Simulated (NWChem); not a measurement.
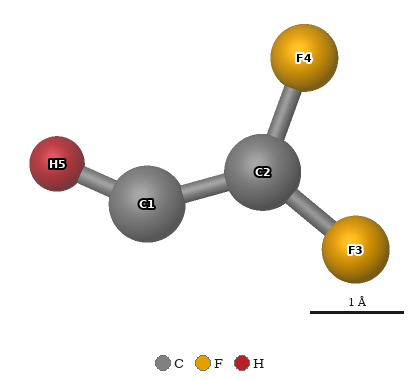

The structure (ball-and-stick view, seen on its broad side; atoms are numbered from 1 in the order of the input).

## Property calculation of C2HF2

- system: C2HF2, multiplicity 2, SMILES [CH]=C(F)F
- method: M11/cc-pV(D+d)Z, UKS (NWChem 7.3.0)

The geometry comes from this level: PBE0-D4/def2-TZVP.

**The input**
```
start test
title "C2HF2"
memory total 2200 mb
charge 0
geometry units angstroms noautosym nocenter noautoz
 C    -0.028200    0.912700   -0.014900
 C     0.163600   -0.366100    0.124600
 F     1.043800   -0.911700    0.932500
 F    -0.492600   -1.313200   -0.520300
 H    -0.636600    1.604500   -0.563400
end
basis spherical bse
 * library "cc-pV(D+d)Z"
end
dft
 xc m11
 mult 2
 grid fine
 convergence rabuck 15
 iterations 200
 mulliken
 print low
end
property
 efield
 esp
 quadrupole
 moldenfile
 molden_norm janpa
end
task dft property
```

Launch command:
```bash
nwchem test.nw > test.out
```

**Output**
```
Northwest Computational Chemistry Package (NWChem) 7.3.0
             --------------------------------------------------------

           Job information
           ---------------

    nwchem branch   = 7.3.0
    use scalapack   = T
    input           = test.nw
    prefix          = test.
    data base       = ./test.db
    status          = startup
    nproc           =        1

           Memory information
           ------------------

    heap     =     72089594 doubles =      550.0 Mbytes
    stack    =     72089599 doubles =      550.0 Mbytes
    global   =    144179200 doubles =     1100.0 Mbytes (distinct from heap & stack)
    total    =    288358393 doubles =     2200.0 Mbytes
    verify   = yes
    hardfail = no

           Directory information
           ---------------------

  0 permanent = .
  0 scratch   = .

                                NWChem Input Module
                                -------------------

                                       C2HF2
                                       -----

 Scaling coordinates for geometry "geometry" by  1.889725989
 (inverse scale =  0.529177249)

                             Geometry "geometry" -> ""
                             -------------------------

 Output coordinates in angstroms (scale by  1.889725989 to convert to a.u.)

  No.       Tag          Charge          X              Y              Z
 ---- ---------------- ---------- -------------- -------------- --------------
    1 C                    6.0000    -0.02820000     0.91270000    -0.01490000
    2 C                    6.0000     0.16360000    -0.36610000     0.12460000
    3 F                    9.0000     1.04380000    -0.91170000     0.93250000
    4 F                    9.0000    -0.49260000    -1.31320000    -0.52030000
    5 H                    1.0000    -0.63660000     1.60450000    -0.56340000

      Atomic Mass
      -----------

      C                 12.000000
      F                 18.998400
      H                  1.007825

 Effective nuclear repulsion energy (a.u.)     109.9760478887

            Nuclear Dipole moment (a.u.)
            ----------------------------
        X                 Y               Z
 ---------------- ---------------- ----------------
     9.7067665129   -28.6104514671     7.1896514962

            XYZ format geometry
            -------------------
     5
 geometry
 C                    -0.02820000     0.91270000    -0.01490000
 C                     0.16360000    -0.36610000     0.12460000
 F                     1.04380000    -0.91170000     0.93250000
 F                    -0.49260000    -1.31320000    -0.52030000
 H                    -0.63660000     1.60450000    -0.56340000

 ==============================================================================
                                internuclear distances
 ------------------------------------------------------------------------------
       center one      |      center two      | atomic units |  angstroms
 ------------------------------------------------------------------------------
    2 C                |   1 C                |     2.45779  |     1.30061
    3 F                |   2 C                |     2.48205  |     1.31344
    4 F                |   2 C                |     2.49522  |     1.32041
    5 H                |   1 C                |     2.02614  |     1.07219
 ------------------------------------------------------------------------------
                         number of included internuclear distances:          4
 ==============================================================================

 ==============================================================================
                                 internuclear angles
 ------------------------------------------------------------------------------
        center 1       |       center 2       |       center 3       |  degrees
 ------------------------------------------------------------------------------
    2 C                |   1 C                |   5 H                |   140.62
    1 C                |   2 C                |   3 F                |   124.98
    1 C                |   2 C                |   4 F                |   125.42
    3 F                |   2 C                |   4 F                |   109.60
 ------------------------------------------------------------------------------
                            number of included internuclear angles:          4
 ==============================================================================

 Summary of "ao basis" -> "" (spherical)
 ------------------------------------------------------------------------------
       Tag                 Description            Shells   Functions and Types
 ---------------- ------------------------------  ------  ---------------------
 *                        cc-pV(D+d)Z                 on all atoms

                              NWChem Property Module
                              ----------------------

                                       C2HF2

  itol2e modified to match energy
  convergence criterion.

                                 NWChem DFT Module
                                 -----------------

                                       C2HF2

                      Basis "ao basis" -> "ao basis" (spherical)
                      -----
  [basis functions not shown]

 Summary of "ao basis" -> "ao basis" (spherical)
 ------------------------------------------------------------------------------
       Tag                 Description            Shells   Functions and Types
 ---------------- ------------------------------  ------  ---------------------
 C                        cc-pV(D+d)Z                6       14   3s2p1d
 F                        cc-pV(D+d)Z                6       14   3s2p1d
 H                        cc-pV(D+d)Z                3        5   2s1p

  int_init: cando_txs set to always be  F
  Caching 1-el integrals
   Time after variat. SCF:      0.2

     ---------------------------------------------
      Total Density - Mulliken Population Analysis
     ---------------------------------------------

    Atom       Charge   Shell Charges
 -----------   ------   -------------------------------------------------------
    1 C    6     6.38   2.00  0.75  0.60  1.88  1.12  0.03
    2 C    6     5.11   2.00  0.66  0.33  1.44  0.48  0.20
    3 F    9     9.32   2.00  0.91  0.98  3.41  2.02  0.00
    4 F    9     9.32   2.00  0.91  0.98  3.41  2.02  0.00
    5 H    1     0.87   0.64  0.20  0.04

     --------------------------------------------
      Spin Density - Mulliken Population Analysis
     --------------------------------------------

    Atom       Charge   Shell Charges
 -----------   ------   -------------------------------------------------------
    1 C    6     0.84   0.00  0.02  0.04  0.44  0.34  0.00
    2 C    6     0.08  -0.00  0.01  0.00  0.03  0.02  0.02
    3 F    9     0.01   0.00  0.00 -0.00  0.01  0.00  0.00
    4 F    9     0.04   0.00  0.00 -0.00  0.04  0.00  0.00
    5 H    1     0.03   0.02  0.00  0.00
   Time prior to 1st pass:      0.2

           Memory utilization after 1st SCF pass:
           Heap Space remaining (MW):       37.64            37637266
          Stack Space remaining (MW):       72.09            72088836

   convergence    iter        energy       DeltaE   RMS-Dens  Diis-err    time
 ---------------- ----- ----------------- --------- --------- ---------  ------
 d= 0,ls=0.0,diis     1   -276.1834631817 -3.86D+02  7.23D-03  2.36D-01     2.0
                                                     7.17D-03  2.40D-01
 d= 0,ls=0.0,diis     2   -276.2298902469 -4.64D-02  2.90D-03  1.62D-01     3.7
                                                     2.77D-03  1.50D-01
 d= 0,ls=0.0,diis     3   -276.2832802100 -5.34D-02  6.97D-04  3.81D-03     5.6
                                                     6.40D-04  4.50D-03
 d= 0,ls=0.0,diis     4   -276.2850989297 -1.82D-03  2.10D-04  3.29D-04     7.4
                                                     2.56D-04  3.90D-04
 d= 0,ls=0.0,diis     5   -276.2853377430 -2.39D-04  1.78D-04  8.75D-05     9.3
                                                     1.03D-04  2.87D-05
  Resetting Diis
 d= 0,ls=0.0,diis     6   -276.2854155725 -7.78D-05  8.15D-05  6.17D-06    11.2
                                                     1.32D-04  2.80D-05
 d= 0,ls=0.0,diis     7   -276.2854563760 -4.08D-05  5.55D-05  5.12D-06    13.0
                                                     5.02D-05  3.92D-06
 d= 0,ls=0.0,diis     8   -276.2854693755 -1.30D-05  5.00D-05  2.08D-06    14.9
                                                     6.13D-05  3.00D-06
 d= 0,ls=0.0,diis     9   -276.2854788793 -9.50D-06  8.74D-05  2.15D-06    16.8
                                                     8.38D-05  1.11D-06
 d= 0,ls=0.0,diis    10   -276.2854861018 -7.22D-06  1.65D-05  1.14D-07    18.6
                                                     1.61D-05  8.34D-08
 d= 0,ls=0.0,diis    11   -276.2854863836 -2.82D-07  4.45D-06  9.82D-09    20.5
                                                     3.79D-06  1.34D-08
 d= 0,ls=0.0,diis    12   -276.2854864083 -2.47D-08  1.48D-06  3.43D-09    22.4
                                                     6.42D-07  2.26D-09

         Total DFT energy =     -276.285486408274
      One electron energy =     -599.001703741109
           Coulomb energy =      244.731839560914
    Exchange-Corr. energy =      -31.991670116760
 Nuclear repulsion energy =      109.976047888682

 Numeric. integr. density =       30.999999950711

     Total iterative time =     22.2s

     ---------------------------------------------
      Total Density - Mulliken Population Analysis
     ---------------------------------------------

    Atom       Charge   Shell Charges
 -----------   ------   -------------------------------------------------------
    1 C    6     6.18   2.01  0.65  0.57  1.99  0.92  0.03
    2 C    6     5.70   2.01  0.69  0.31  1.97  0.51  0.23
    3 F    9     9.12   2.01  0.87  0.98  3.35  1.90  0.01
    4 F    9     9.12   2.01  0.87  0.98  3.35  1.90  0.01
    5 H    1     0.89   0.71  0.15  0.03

     --------------------------------------------
      Spin Density - Mulliken Population Analysis
     --------------------------------------------

    Atom       Charge   Shell Charges
 -----------   ------   -------------------------------------------------------
    1 C    6     1.06   0.00  0.05  0.09  0.58  0.35 -0.00
    2 C    6    -0.09  -0.00 -0.00 -0.02 -0.06 -0.03  0.02
    3 F    9     0.01   0.00  0.00 -0.00  0.01  0.00 -0.00
    4 F    9     0.03  -0.00  0.00 -0.00  0.03  0.00 -0.00
    5 H    1    -0.01  -0.00 -0.02  0.01

     -------------------------------------------
      Total Density - Lowdin Population Analysis
     -------------------------------------------

    Atom       Charge   Shell Charges
 -----------   ------   -------------------------------------------------------
    1 C    6     6.06   1.88  0.61  0.48  1.81  1.18  0.10
    2 C    6     6.16   1.87  0.59  0.38  1.76  1.00  0.56
    3 F    9     8.90   1.92  0.90  0.83  3.21  2.03  0.01
    4 F    9     8.91   1.92  0.90  0.84  3.20  2.04  0.01
    5 H    1     0.96   0.59  0.28  0.10

     ------------------------------------------
      Spin Density - Lowdin Population Analysis
     ------------------------------------------

    Atom       Charge   Shell Charges
 -----------   ------   -------------------------------------------------------
    1 C    6     0.93   0.00  0.04  0.04  0.54  0.31 -0.00
    2 C    6     0.01  -0.00 -0.00 -0.00 -0.05  0.02  0.05
    3 F    9     0.01  -0.00  0.00  0.00  0.01  0.00 -0.00
    4 F    9     0.03   0.00  0.00  0.00  0.03  0.00 -0.00
    5 H    1     0.01  -0.00 -0.01  0.02

     --------------------------
     Expectation value of S2:
     --------------------------
      <S2> =      0.7598 (Exact =     0.7500)

          -----------------
          Quadrupole Moment
          -----------------
  int_init: cando_txs set to always be  F

 Center of charge (in au) is the expansion point
         X =       0.3131215 Y =      -0.9229178 Z =       0.2319242

 < R**2 > = 210.326861 a.u.  ( 1 a.u. = 0.280023 10**(-16) cm**2 )
 ( also called diamagnetic susceptibility )

   Second moments in atomic units

   Component  Electronic+nuclear     Point charges             Total
  --------------------------------------------------------------------------
      XX          -15.8128887374          0.0000000000        -15.8128887374
      YY          -14.7197686302          0.0000000000        -14.7197686302
      ZZ          -15.8816119291          0.0000000000        -15.8816119291
      XY           -1.0542431643          0.0000000000         -1.0542431643
      XZ            0.0256457258          0.0000000000          0.0256457258
      YZ           -0.9517898287          0.0000000000         -0.9517898287

   Second moments in buckingham(s)

   Component  Electronic+nuclear     Point charges             Total
  --------------------------------------------------------------------------
      XX          -21.2669280047          0.0000000000        -21.2669280047
      YY          -19.7967787482          0.0000000000        -19.7967787482
      ZZ          -21.3593545811          0.0000000000        -21.3593545811
      XY           -1.4178632283          0.0000000000         -1.4178632283
      XZ            0.0344912187          0.0000000000          0.0344912187
      YZ           -1.2800726103          0.0000000000         -1.2800726103

   Quadrupole moments in atomic units

   Component  Electronic+nuclear     Point charges             Total
  --------------------------------------------------------------------------
      XX           -0.5121984578          0.0000000000         -0.5121984578
      YY            1.1274817031          0.0000000000          1.1274817031
      ZZ           -0.6152832453          0.0000000000         -0.6152832453
      XY           -1.5813647465          0.0000000000         -1.5813647465
      XZ            0.0384685887          0.0000000000          0.0384685887
      YZ           -1.4276847430          0.0000000000         -1.4276847430

   Quadrupole moments in buckingham(s)

   Component  Electronic+nuclear     Point charges             Total
  --------------------------------------------------------------------------
      XX           -0.6888613401          0.0000000000         -0.6888613401
      YY            1.5163625448          0.0000000000          1.5163625448
      ZZ           -0.8275012047          0.0000000000         -0.8275012047
      XY           -2.1267948425          0.0000000000         -2.1267948425
      XZ            0.0517368281          0.0000000000          0.0517368281
      YZ           -1.9201089154          0.0000000000         -1.9201089154

 1 a.u. = 1.344911 Buckinghams = 1.344911 10**(-26) esu*cm**2
  int_init: cando_txs set to always be  F

          ---------------------------------------------
          Electrostatic potential/diamagnetic shielding
          ---------------------------------------------

 1 a.u. = 9.07618 esu/cm ( or statvolts )
   Point      X         Y         Z     Total Potential(a.u.)   Diamagnetic shielding(a.u.)
    1 C   -0.05329   1.72475  -0.02816     -14.718518            21.752134
    2 C    0.30916  -0.69183   0.23546     -14.569006            24.479885
    3 F    1.97250  -1.72286   1.76217     -26.500487            32.656907
    4 F   -0.93088  -2.48159  -0.98322     -26.499745            32.661359
    5 H   -1.20300   3.03207  -1.06467      -1.010780             8.433597
  int_init: cando_txs set to always be  F
 scftyp:UHF
 theory:dft

          --------------
          Electric field
          --------------

 1 a.u. = 0.171524 10**(-8) dyn/esu

   Atom       X         Y         Z                        Electric field (a.u.)
                                              X              Y              Z           Field
  ------------------------------------------------------------------------------------------------
    1 C   -0.05329   1.72475  -0.02816      -0.008493       0.001973      -0.007898       0.011765
    2 C    0.30916  -0.69183   0.23546      -0.009618       0.056018      -0.007251       0.057298
    3 F    1.97250  -1.72286   1.76217       0.058434      -0.035416       0.053660       0.086880
    4 F   -0.93088  -2.48159  -0.98322      -0.042246      -0.061359      -0.041530       0.085291
    5 H   -1.20300   3.03207  -1.06467      -0.014504       0.016378      -0.013080       0.025489
  int_init: cando_txs set to always be  F
 MOLDEN output will be written to the file ./test.molden
  do_norm_janpa  T
  do_norm_nwchem  F
  molden scftype: UHF                  spinref:                     2

 Task  times  cpu:       22.4s     wall:       22.4s
 Total times  cpu:       22.4s     wall:       22.4s
```

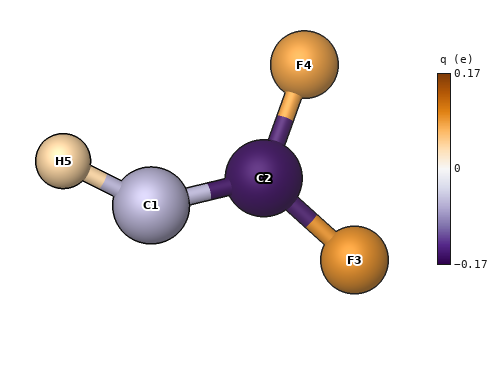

Löwdin charges, as the colour of each atom (ball-and-stick view, seen at a tilt; atoms are numbered from 1 in the order of the input). By element: C −0.16 to −0.06, F +0.09 to +0.10 and H +0.04 e.

**Results in brief**

| quantity | value |
| --- | --- |
| outcome | converged |
| total energy | −276.285486 hartree |
| ⟨S²⟩ | 0.760 |
| hardware | 1 thread of Intel Xeon @ 2.60GHz (Ice Lake), 24 GiB of memory available, shared host |
| wall time | 23 s |
| peak memory | 0.21 GiB |

**Notes**

Settings chosen away from the usual ones: solver set to rabuck.
